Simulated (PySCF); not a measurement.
# H4O4Pr (Pr(OH)4): the cost of one run

Program: PySCF 2.14.0. Level of theory: PBE0, Pr lcecp-2-SVP with ECP47, O def2-SVP, H def2-SVP; scalar-relativistic core potentials, no spin–orbit coupling. These are calculated values, not measurements.

1 further run of the same task is left out (for a known fault of the program).

### Step 1. Where the work starts

9 atoms, charge 0, spin multiplicity 1.

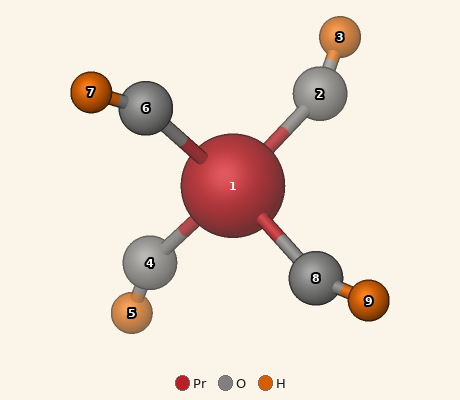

Start geometry, drawn with praseodymium red, oxygen grey, hydrogen orange; atoms are numbered from 1 in the order of the file.

As a file:

```xyz
9

Pr    0.00000    0.00000    0.00000
O     1.21680    1.21680    1.21680
H     1.98390    1.48900    1.73640
O    -1.21680   -1.21680    1.21680
H    -1.98390   -1.48900    1.73640
O     1.21680   -1.21680   -1.21680
H     1.48900   -1.98390   -1.73640
O    -1.21680    1.21680   -1.21680
H    -1.48900    1.98390   -1.73640
```

Formal oxidation states: Pr +4. Each metal's 1 4f electrons lie in its core potential, so multiplicities, spins and levels count the valence alone.

### Step 2. SCF at the start, singlet

The input, run.py (the lines that set the calculation):

```python
mol = gto.M(atom='''
Pr     0.00000     0.00000     0.00000
O      1.21680     1.21680     1.21680
H      1.98390     1.48900     1.73640
O     -1.21680    -1.21680     1.21680
H     -1.98390    -1.48900     1.73640
O      1.21680    -1.21680    -1.21680
H      1.48900    -1.98390    -1.73640
O     -1.21680     1.21680    -1.21680
H     -1.48900     1.98390    -1.73640''',
    basis={'Pr': 'lcecp-2-SVP', 'O': 'def2-SVP', 'H': 'def2-SVP'},
    ecp={'Pr': 'lcecp-2-SVP'},
    charge=0, spin=0)
mf = dft.RKS(mol, xc='PBE0')
mf.grids.atom_grid = (50, 194)  # f atoms: unpruned, at least (60, 302)
mf = mf.density_fit()  # fitting sets: Pr AutoAux, O def2-universal-JKFIT, H def2-universal-JKFIT
mf.conv_tol = 1e-08; mf.max_cycle = 55
mf.kernel(dm0)  # dm0: free metal ions and neutral atoms
```

On the command line:

```console
$ OMP_NUM_THREADS=2 python run.py
```

**Question.** How long does this run take on 2 threads of Arm Neoverse V2, shared host, and how much memory does it need?

About 2.9 s, with a peak of 0.64 GiB.
